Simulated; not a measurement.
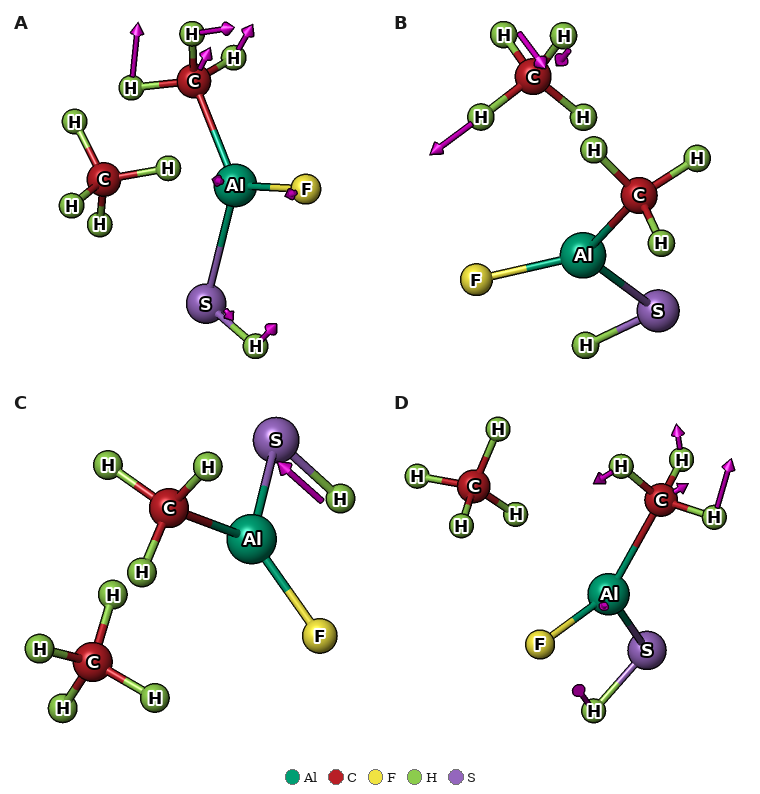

4 normal modes of one molecule or complex, as arrows. Harmonic vibrations computed with RKS PBE0-D4/def2-TZVP at a stationary point of the same level.

> Match the panels to the wavenumbers 142 cm⁻¹, 660 cm⁻¹, 2709 cm⁻¹, 3153 cm⁻¹.

A: 142 cm⁻¹
B: 3153 cm⁻¹, out-of-phase stretching of 3 C–H bonds
C: 2709 cm⁻¹, S–H stretching
D: 660 cm⁻¹

Time and hardware: the PBE0-D4/def2-TZVP vibrational analysis behind this (13 atoms in its input) took 97 s of wall time on 8 threads of Arm Neoverse V2. The host was shared with other jobs. The program was a development build.
